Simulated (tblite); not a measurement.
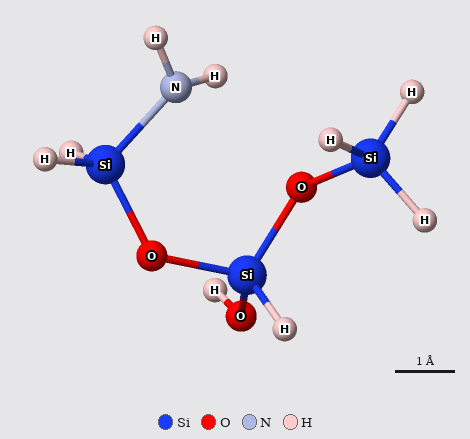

**Figure 1.** The input geometry (ball-and-stick view, seen at a tilt).

# Geometry relaxation, with input and output: Si₃NH₉O₃ (part 1 of 2)

- system: Si₃NH₉O₃, SMILES N[SiH2]O[SiH](O)O[SiH3]
- method: GFN2-xTB geometry optimisation, gas phase (tblite 0.8.0)

**The input**
```
{"job": {"kind": "relax", "xc": "GFN2-xTB", "basis": "xTB"}, "charge": 0, "multiplicity": 1}
Si     0.273431     1.833132     0.038882
O     -0.302244     0.273631    -0.564920
Si    -2.005930    -0.195472    -0.698331
O      1.649027     2.400046    -0.951773
O      0.794509     1.662619     1.712907
Si     1.294657     0.159360     2.457651
N      0.293669    -1.211259     1.820811
H     -0.780607     2.778765    -0.040832
H     -2.546082    -0.364517     0.602447
H     -2.737824     0.819436    -1.391857
H     -2.109267    -1.407220    -1.416153
H      2.506259     1.923383    -1.010912
H      1.137200     0.219532     3.881324
H      2.653211    -0.107887     2.164561
H      0.472915    -1.508680     0.851157
H      0.079536    -1.982563     2.492446
```

The first line tells a small driver script what to run in tblite; the rest is the geometry in Å.

Hardware: 1 CPU thread, shared host.

Run as:
```bash
OMP_NUM_THREADS=1 python <driver script> task.json out
```

**What the program printed**
```
step      E/eV     max force
  0    -683.68007    3.370
  1    -684.39005    2.388
  2    -684.94037    1.442
  3    -685.05174    0.961
  4    -685.18946    1.397
  5    -685.23136    0.833
  6    -685.31379    0.611
  7    -685.35596    0.764
  8    -685.40081    0.493
  9    -685.41921    0.326
 10    -685.43613    0.353
 11    -685.44784    0.294
 12    -685.46104    0.331
 13    -685.47762    0.350
 14    -685.49523    0.291
 15    -685.50738    0.266
 16    -685.51369    0.246
 17    -685.51916    0.197
 18    -685.52581    0.219
 19    -685.53175    0.194
 20    -685.53608    0.161
 21    -685.54003    0.176
 22    -685.54485    0.209
 23    -685.55147    0.249
 24    -685.55978    0.252
 25    -685.56805    0.223
 26    -685.57421    0.210
 27    -685.57811    0.172
 28    -685.58096    0.158
 29    -685.58347    0.140
 30    -685.58588    0.166
 31    -685.58867    0.161
 32    -685.59045    0.118
 33    -685.59166    0.102
 34    -685.59281    0.125
 35    -685.59401    0.112
 36    -685.59516    0.085
 37    -685.59581    0.055
 38    -685.59612    0.038
 39    -685.59640    0.059
 40    -685.59678    0.068
 41    -685.59723    0.053
 42    -685.59756    0.032
 43    -685.59774    0.029
 44    -685.59786    0.034
 45    -685.59805    0.045
 46    -685.59833    0.046
 47    -685.59863    0.035
 48    -685.59884    0.032
 49    -685.59898    0.034
 50    -685.59918    0.037
 51    -685.59958    0.061
 52    -685.60036    0.091
 53    -685.60165    0.113
 54    -685.60340    0.141
 55    -685.60548    0.101
 56    -685.60667    0.166
 57    -685.60622    0.257
 58    -685.60806    0.075
 59    -685.60873    0.070
 60    -685.60987    0.211
 61    -685.61063    0.084
 62    -685.61152    0.067
 63    -685.61212    0.052
 64    -685.61261    0.052
 65    -685.61408    0.075
 66    -685.61537    0.116
 67    -685.61600    0.182
 68    -685.61705    0.066
 69    -685.61744    0.034
 70    -685.61774    0.049
 71    -685.61796    0.067
 72    -685.61841    0.089
 73    -685.61891    0.081
 74    -685.61921    0.037
 75    -685.61934    0.024
 76    -685.61947    0.035
 77    -685.61968    0.047
 78    -685.61994    0.066
 79    -685.62019    0.059
 80    -685.62041    0.073
 81    -685.62067    0.035
 82    -685.62115    0.065
 83    -685.62154    0.068
 84    -685.62206    0.060
 85    -685.62241    0.038
 86    -685.62268    0.042
 87    -685.62290    0.050
 88    -685.62320    0.088
 89    -685.62353    0.039
 90    -685.62390    0.074
 91    -685.62420    0.038
 92    -685.62441    0.034
 93    -685.62454    0.032
 94    -685.62480    0.031
 95    -685.62510    0.044
 96    -685.62547    0.054
 97    -685.62578    0.038
 98    -685.62597    0.026
 99    -685.62606    0.023
100    -685.62614    0.018
101    -685.62624    0.023
102    -685.62636    0.025
103    -685.62649    0.028
104    -685.62662    0.026
105    -685.62673    0.025
106    -685.62681    0.025
107    -685.62687    0.017
108    -685.62691    0.019
109    -685.62694    0.011
110    -685.62696    0.014
111    -685.62698    0.011
112    -685.62700    0.012
113    -685.62702    0.011
114    -685.62704    0.012
115    -685.62705    0.009
116    -685.62707    0.007
```

**Trajectory as extended XYZ (Å, eV, eV/Å), 30 frames, from step=0 to step=116**
```
16
Properties=species:S:1:pos:R:3:forces:R:3 step=0 energy=-683.68007
Si    0.2734    1.8331    0.0389    2.7160  -1.9930   0.0690
O    -0.3022    0.2736   -0.5649   -1.6280   1.8300   0.5100
Si   -2.0059   -0.1955   -0.6983    2.8010   1.1470   0.3950
O     1.6490    2.4000   -0.9518   -1.5440  -1.4160   1.5460
O     0.7945    1.6626    1.7129   -0.1850  -1.9770  -1.8800
Si    1.2947    0.1594    2.4577   -2.4030   0.0650  -1.7900
N     0.2937   -1.2113    1.8208    0.7980   0.6120   1.0900
H    -0.7806    2.7788   -0.0408   -0.0990   0.4040   0.0190
H    -2.5461   -0.3645    0.6024   -0.2240  -0.0580   0.9200
H    -2.7378    0.8194   -1.3919   -0.2230   0.5940  -0.3730
H    -2.1093   -1.4072   -1.4162    0.3300  -0.9360  -0.6110
H     2.5063    1.9234   -1.0109   -1.2590   0.3900   0.2820
H     1.1372    0.2195    3.8813   -0.3730   0.2820   0.3900
H     2.6532   -0.1079    2.1646    1.1220   0.0580  -0.4090
H     0.4729   -1.5087    0.8512   -0.2460   0.0880   1.0700
H     0.0795   -1.9826    2.4924    0.4150   0.9100  -1.2300
16
Properties=species:S:1:pos:R:3:forces:R:3 step=4 energy=-685.18946
Si    0.3231    1.7546    0.0443    0.1090   0.2190   0.0760
O    -0.3688    0.4141   -0.5330   -0.9530  -0.8650  -0.5430
Si   -1.9168   -0.1469   -0.6776    0.1240   0.0720   0.0530
O     1.5428    2.2966   -0.8546   -0.0920   0.0890  -0.2040
O     0.7877    1.4921    1.5708    0.1230  -0.2410   0.2510
Si    1.2446    0.1686    2.4068    0.2880  -0.4850  -0.1090
N     0.3259   -1.1751    1.8541   -0.0970  -0.0810   0.0470
H    -0.7001    2.7546   -0.0274    0.0180   0.4440   0.1630
H    -2.5313   -0.3606    0.6343    0.1820   0.0490   0.0630
H    -2.7220    0.8411   -1.4008    0.1170   0.0920  -0.0220
H    -2.0450   -1.4175   -1.4284    0.5460   0.2550   0.1110
H     2.4177    1.9420   -0.9848   -0.1020  -0.1560   0.1460
H     1.0928    0.2564    3.8497   -0.3200   0.3220  -0.0360
H     2.6726   -0.0783    2.1365    0.0740   0.2100  -0.1080
H     0.4502   -1.4990    0.9092   -0.0680   0.1030  -0.0220
H     0.0990   -1.9504    2.4482    0.0490  -0.0280   0.1320
16
Properties=species:S:1:pos:R:3:forces:R:3 step=8 energy=-685.40081
Si    0.2838    1.7160    0.0485   -0.0220   0.1010  -0.0810
O    -0.4409    0.3995   -0.5933    0.4250   0.2440   0.0530
Si   -1.9626   -0.1359   -0.6674    0.0160   0.0500  -0.0370
O     1.4857    2.2742   -0.8714    0.0290  -0.0630  -0.1470
O     0.8065    1.3805    1.5405   -0.0520   0.1870  -0.1730
Si    1.2939    0.0928    2.4063   -0.1010   0.2510   0.0150
N     0.3081   -1.1927    1.8692   -0.0030  -0.1710   0.0570
H    -0.6424    2.8258    0.0211    0.0520   0.0000   0.2110
H    -2.4874   -0.3483    0.6640   -0.1270  -0.0130   0.2600
H    -2.6955    0.8694   -1.4082   -0.2880   0.1770  -0.1140
H    -1.8921   -1.3743   -1.4133    0.1560  -0.2720  -0.1500
H     2.3651    1.9098   -0.9422   -0.1260  -0.0880   0.0730
H     1.0034    0.3439    3.8098   -0.0550   0.0780  -0.0270
H     2.7143   -0.0233    2.0990    0.2520  -0.0750   0.0480
H     0.4204   -1.4799    0.9121   -0.1570  -0.0980  -0.0340
H     0.1122   -1.9651    2.4727    0.0010  -0.3090   0.0460
16
Properties=species:S:1:pos:R:3:forces:R:3 step=12 energy=-685.46104
Si    0.2777    1.7341    0.0352    0.0460   0.0170  -0.0370
O    -0.4259    0.4160   -0.6099   -0.1890   0.0630   0.0040
Si   -1.9607   -0.1264   -0.6718    0.0320  -0.0190  -0.0260
O     1.4708    2.2654   -0.9082    0.0510   0.0140  -0.1270
O     0.8086    1.3807    1.5163    0.0640   0.0030   0.0190
Si    1.2939    0.0987    2.3955   -0.0050  -0.1090  -0.0630
N     0.3141   -1.2234    1.8893    0.1670   0.0030   0.0320
H    -0.6252    2.8525    0.0746   -0.0870   0.0950   0.1330
H    -2.4885   -0.3425    0.6930    0.0940   0.0670  -0.3100
H    -2.7299    0.8917   -1.4180    0.0410  -0.2380   0.1670
H    -1.8236   -1.3889   -1.4227    0.0180   0.1960   0.1230
H     2.3406    1.8787   -0.9186    0.0310  -0.0750   0.0040
H     0.9697    0.3832    3.7915    0.0130   0.0370  -0.1280
H     2.7480   -0.0210    2.1043   -0.2620  -0.0210   0.1240
H     0.3803   -1.4913    0.9177   -0.1360  -0.0280   0.1390
H     0.1226   -2.0153    2.4793    0.1220  -0.0040  -0.0530
16
Properties=species:S:1:pos:R:3:forces:R:3 step=16 energy=-685.51369
Si    0.2776    1.7714    0.0155    0.0030   0.0460   0.0620
O    -0.4431    0.4653   -0.6255    0.0010   0.1410  -0.0310
Si   -1.9505   -0.1184   -0.6845   -0.0010  -0.0050  -0.0220
O     1.4634    2.2480   -0.9727    0.0350  -0.0420   0.0540
O     0.8271    1.3738    1.4784    0.0920  -0.0550  -0.0420
Si    1.2884    0.0956    2.3742   -0.1180  -0.0400   0.0580
N     0.3530   -1.2663    1.9194   -0.0720  -0.0560  -0.0950
H    -0.6142    2.8941    0.1696   -0.0130   0.0290  -0.0010
H    -2.4713   -0.3224    0.6631   -0.0270  -0.0400   0.0510
H    -2.7660    0.8644   -1.3950   -0.0750  -0.0530  -0.0500
H    -1.7396   -1.3677   -1.4094   -0.0330  -0.0450  -0.0330
H     2.3154    1.8282   -0.8926    0.0720   0.0230  -0.0820
H     0.9323    0.4383    3.7399   -0.0250   0.0350   0.0840
H     2.7321   -0.0251    2.1385    0.0540  -0.0290   0.0010
H     0.3000   -1.5112    0.9467   -0.0460   0.0500  -0.1460
H     0.1677   -2.0758    2.4817    0.1520   0.0410   0.1890
16
Properties=species:S:1:pos:R:3:forces:R:3 step=20 energy=-685.53608
Si    0.2831    1.8001    0.0199    0.0280   0.0220  -0.0110
O    -0.4609    0.5201   -0.6398   -0.0940   0.0000  -0.0490
Si   -1.9451   -0.1165   -0.6924   -0.0510   0.0050   0.0180
O     1.4713    2.2330   -0.9849    0.0450   0.0780   0.0220
O     0.8588    1.3564    1.4563    0.0100   0.0000   0.0280
Si    1.2673    0.0819    2.3773    0.1380   0.0130   0.0060
N     0.3549   -1.2922    1.9124   -0.0300   0.1240   0.0510
H    -0.6127    2.9181    0.2080    0.0850   0.0030  -0.0170
H    -2.4679   -0.3243    0.6549    0.0020  -0.0540   0.0600
H    -2.7997    0.8336   -1.3968   -0.0820  -0.0130  -0.0910
H    -1.7170   -1.3667   -1.4100    0.0010  -0.0390  -0.0290
H     2.3244    1.8142   -0.9042    0.0200   0.0250  -0.0420
H     0.9117    0.4667    3.7370   -0.0430  -0.0320   0.0050
H     2.7227   -0.0359    2.1587   -0.0550  -0.0470   0.0570
H     0.2528   -1.5111    0.9341   -0.0390  -0.0760   0.1370
H     0.2286   -2.0849    2.5171    0.0660  -0.0110  -0.1450
16
Properties=species:S:1:pos:R:3:forces:R:3 step=24 energy=-685.55978
Si    0.2998    1.8283    0.0181   -0.0210  -0.1930  -0.0650
O    -0.5084    0.5949   -0.6684   -0.0280   0.0660   0.0580
Si   -1.9610   -0.1150   -0.6993   -0.1080  -0.0350  -0.0580
O     1.4927    2.2434   -0.9903    0.0210   0.0740   0.0200
O     0.8971    1.3369    1.4322   -0.0310   0.0410  -0.0560
Si    1.2731    0.0796    2.3854   -0.2130   0.0480   0.0170
N     0.3429   -1.2861    1.9275   -0.0960  -0.1140   0.0620
H    -0.5779    2.9502    0.2490    0.0930   0.0600  -0.0170
H    -2.4620   -0.3450    0.6635    0.0590  -0.0030  -0.1270
H    -2.8661    0.7890   -1.4282    0.0640  -0.1510   0.0590
H    -1.6895   -1.3735   -1.4173   -0.0320   0.1640   0.0950
H     2.3395    1.8063   -0.9315   -0.0430   0.0360  -0.0190
H     0.8728    0.4876    3.7311    0.0110  -0.0540  -0.0520
H     2.7123   -0.0670    2.2017    0.2460  -0.0470   0.0320
H     0.1847   -1.5330    0.9634    0.0530   0.1310   0.0470
H     0.3226   -2.1043    2.5105    0.0250  -0.0250   0.0030
16
Properties=species:S:1:pos:R:3:forces:R:3 step=28 energy=-685.58096
Si    0.3094    1.8459    0.0036    0.0140   0.1140   0.0210
O    -0.5883    0.6988   -0.7000    0.0070  -0.0400  -0.0030
Si   -1.9869   -0.1119   -0.7144    0.0740   0.0260   0.0130
O     1.5066    2.2595   -1.0009   -0.0200   0.0220  -0.0330
O     0.9403    1.2982    1.3806   -0.0340  -0.0620  -0.0090
Si    1.2613    0.0723    2.3872    0.0710  -0.0450  -0.0130
N     0.3203   -1.3039    1.9676    0.0070  -0.0710   0.0350
H    -0.5017    3.0030    0.3105    0.0850   0.0190  -0.0510
H    -2.4384   -0.3653    0.6502   -0.0380  -0.0120   0.0430
H    -2.9389    0.7097   -1.4538   -0.0730   0.0010  -0.0330
H    -1.6340   -1.3488   -1.4079   -0.0050  -0.0620  -0.0380
H     2.3390    1.7938   -0.9588   -0.0340   0.0390  -0.0210
H     0.8142    0.5207    3.7037    0.0410  -0.0280  -0.0050
H     2.7247   -0.1043    2.2629   -0.1270   0.0070   0.0490
H     0.0995   -1.5316    1.0100    0.0750   0.1240   0.0620
H     0.4455   -2.1439    2.5068   -0.0430  -0.0340  -0.0160
16
Properties=species:S:1:pos:R:3:forces:R:3 step=32 energy=-685.59045
Si    0.3140    1.8538    0.0002   -0.0020  -0.0640   0.0100
O    -0.5949    0.7089   -0.7012    0.0170   0.0310   0.0120
Si   -1.9885   -0.1108   -0.7155   -0.0160  -0.0300  -0.0150
O     1.5052    2.2764   -1.0061   -0.0100  -0.0030  -0.0190
O     0.9366    1.2816    1.3720    0.0020  -0.0630  -0.0220
Si    1.2634    0.0637    2.3887   -0.0700   0.0350   0.0880
N     0.3129   -1.3105    1.9903    0.0330  -0.0280   0.0150
H    -0.4688    3.0234    0.3023   -0.0230   0.0980  -0.0040
H    -2.4410   -0.3729    0.6521   -0.0030   0.0190  -0.0360
H    -2.9607    0.6906   -1.4638    0.0310  -0.0360   0.0390
H    -1.6343   -1.3522   -1.4113   -0.0050   0.0170   0.0070
H     2.3340    1.8054   -0.9720    0.0150   0.0220  -0.0440
H     0.8167    0.5126    3.7016    0.0190   0.0240   0.0550
H     2.7165   -0.1126    2.2833    0.0580  -0.0060  -0.0110
H     0.1077   -1.5002    1.0232   -0.0050  -0.0240  -0.0200
H     0.4537   -2.1650    2.5035   -0.0420   0.0070  -0.0550
16
Properties=species:S:1:pos:R:3:forces:R:3 step=36 energy=-685.59516
Si    0.3150    1.8577    0.0020   -0.0080   0.0670  -0.0040
O    -0.6105    0.7313   -0.7050   -0.0520  -0.0060  -0.0040
Si   -1.9898   -0.1142   -0.7187    0.0350   0.0120   0.0000
O     1.5010    2.2822   -1.0107   -0.0120  -0.0010  -0.0020
O     0.9411    1.2482    1.3554   -0.0040   0.0300   0.0120
Si    1.2582    0.0589    2.4078    0.0510  -0.0190  -0.0260
N     0.3127   -1.3170    2.0022    0.0150  -0.0030  -0.0290
H    -0.4421    3.0548    0.3008    0.0430  -0.0740   0.0000
H    -2.4412   -0.3754    0.6468   -0.0070   0.0020   0.0130
H    -2.9743    0.6662   -1.4654   -0.0080   0.0140  -0.0030
H    -1.6275   -1.3512   -1.4127    0.0240  -0.0210  -0.0080
H     2.3338    1.8175   -0.9940   -0.0060   0.0060  -0.0300
H     0.8142    0.5209    3.7157   -0.0010   0.0340   0.0540
H     2.7164   -0.1195    2.2981   -0.0300   0.0060   0.0270
H     0.1035   -1.4868    1.0311   -0.0030  -0.0230   0.0190
H     0.4622   -2.1812    2.4940   -0.0360  -0.0250  -0.0180
16
Properties=species:S:1:pos:R:3:forces:R:3 step=40 energy=-685.59678
Si    0.3175    1.8662    0.0002    0.0150  -0.0650   0.0140
O    -0.6251    0.7538   -0.7087    0.0020   0.0260   0.0070
Si   -1.9882   -0.1141   -0.7225   -0.0190  -0.0100   0.0040
O     1.4987    2.2827   -1.0207   -0.0020   0.0080  -0.0030
O     0.9465    1.2405    1.3462    0.0020  -0.0070   0.0160
Si    1.2572    0.0577    2.4105   -0.0420   0.0100   0.0200
N     0.3203   -1.3255    2.0062    0.0080  -0.0130  -0.0030
H    -0.4259    3.0617    0.3157   -0.0090   0.0120   0.0110
H    -2.4400   -0.3749    0.6441    0.0030  -0.0070   0.0020
H    -2.9867    0.6543   -1.4651    0.0110  -0.0030  -0.0070
H    -1.6098   -1.3511   -1.4127    0.0120   0.0160   0.0100
H     2.3302    1.8160   -1.0057    0.0000   0.0040  -0.0310
H     0.8085    0.5355    3.7177    0.0190  -0.0070  -0.0430
H     2.7129   -0.1234    2.3143    0.0170   0.0070   0.0160
H     0.0867   -1.4911    1.0410   -0.0030   0.0110  -0.0270
H     0.4696   -2.1963    2.4869   -0.0140   0.0160   0.0150
16
Properties=species:S:1:pos:R:3:forces:R:3 step=44 energy=-685.59786
Si    0.3218    1.8641    0.0026   -0.0020   0.0330  -0.0030
O    -0.6442    0.7777   -0.7118    0.0090  -0.0170   0.0100
Si   -1.9910   -0.1150   -0.7239    0.0050   0.0100   0.0080
O     1.4952    2.2854   -1.0251    0.0020  -0.0060   0.0040
O     0.9523    1.2272    1.3410   -0.0010   0.0000  -0.0100
Si    1.2534    0.0531    2.4164    0.0230  -0.0050  -0.0140
N     0.3244   -1.3330    2.0074   -0.0070   0.0140  -0.0030
H    -0.4070    3.0677    0.3265   -0.0070  -0.0010   0.0180
H    -2.4376   -0.3782    0.6438   -0.0010  -0.0120   0.0020
H    -2.9950    0.6418   -1.4694   -0.0040  -0.0060  -0.0130
H    -1.5922   -1.3474   -1.4106    0.0040   0.0070   0.0090
H     2.3270    1.8192   -1.0267   -0.0010  -0.0040  -0.0260
H     0.8055    0.5470    3.7147   -0.0160  -0.0050   0.0060
H     2.7110   -0.1245    2.3327    0.0080  -0.0030   0.0130
H     0.0750   -1.4882    1.0443    0.0060  -0.0060  -0.0030
H     0.4738   -2.2046    2.4855   -0.0170  -0.0020   0.0020
16
Properties=species:S:1:pos:R:3:forces:R:3 step=48 energy=-685.59884
Si    0.3235    1.8658    0.0054    0.0100   0.0000   0.0010
O    -0.6441    0.7778   -0.7049    0.0070   0.0080   0.0040
Si   -1.9915   -0.1132   -0.7200    0.0020   0.0030  -0.0080
O     1.4933    2.2872   -1.0259   -0.0040   0.0240  -0.0090
O     0.9516    1.2240    1.3422    0.0320   0.0050  -0.0010
Si    1.2567    0.0509    2.4176   -0.0010  -0.0100  -0.0020
N     0.3254   -1.3321    2.0025    0.0000   0.0020  -0.0020
H    -0.4057    3.0678    0.3346    0.0020   0.0020   0.0070
H    -2.4391   -0.3851    0.6458   -0.0090   0.0060  -0.0040
H    -2.9933    0.6380   -1.4764    0.0090  -0.0100   0.0150
H    -1.5849   -1.3428   -1.4050    0.0020  -0.0190  -0.0050
H     2.3252    1.8219   -1.0540   -0.0270  -0.0180  -0.0010
H     0.8052    0.5467    3.7147   -0.0170  -0.0130   0.0010
H     2.7162   -0.1232    2.3465   -0.0110  -0.0050  -0.0050
H     0.0799   -1.4871    1.0379    0.0140  -0.0010   0.0160
H     0.4541   -2.2043    2.4865   -0.0080   0.0240  -0.0070
16
Properties=species:S:1:pos:R:3:forces:R:3 step=52 energy=-685.60036
Si    0.3330    1.8774    0.0089   -0.0210  -0.0210   0.0400
O    -0.6532    0.8021   -0.6973   -0.0230  -0.0050   0.0000
Si   -1.9866   -0.1100   -0.7204    0.0460  -0.0660   0.0200
O     1.4899    2.3009   -1.0365    0.0050   0.0030   0.0190
O     0.9765    1.2172    1.3309    0.0340  -0.0090  -0.0290
Si    1.2577    0.0470    2.4174   -0.0220   0.0750   0.0460
N     0.3278   -1.3330    2.0005   -0.0300   0.0060   0.0100
H    -0.3926    3.0748    0.3663    0.0300  -0.0070  -0.0150
H    -2.4425   -0.3921    0.6416    0.0060   0.0190  -0.0080
H    -3.0005    0.6160   -1.4810    0.0020   0.0260  -0.0130
H    -1.5621   -1.3416   -1.3973   -0.0020   0.0260   0.0090
H     2.3062    1.8101   -1.0956   -0.0450   0.0050  -0.0040
H     0.7858    0.5475    3.7074   -0.0060  -0.0110  -0.0170
H     2.7153   -0.1309    2.3746    0.0230  -0.0090  -0.0200
H     0.0738   -1.4898    1.0409   -0.0050   0.0020  -0.0810
H     0.4441   -2.2033    2.4871    0.0080  -0.0340   0.0450
```

Run time: the GFN2-xTB geometry optimisation behind this (16 atoms in its input) took 7.4 s (wall time) on one thread of Arm Neoverse V2. The machine was shared with other jobs.
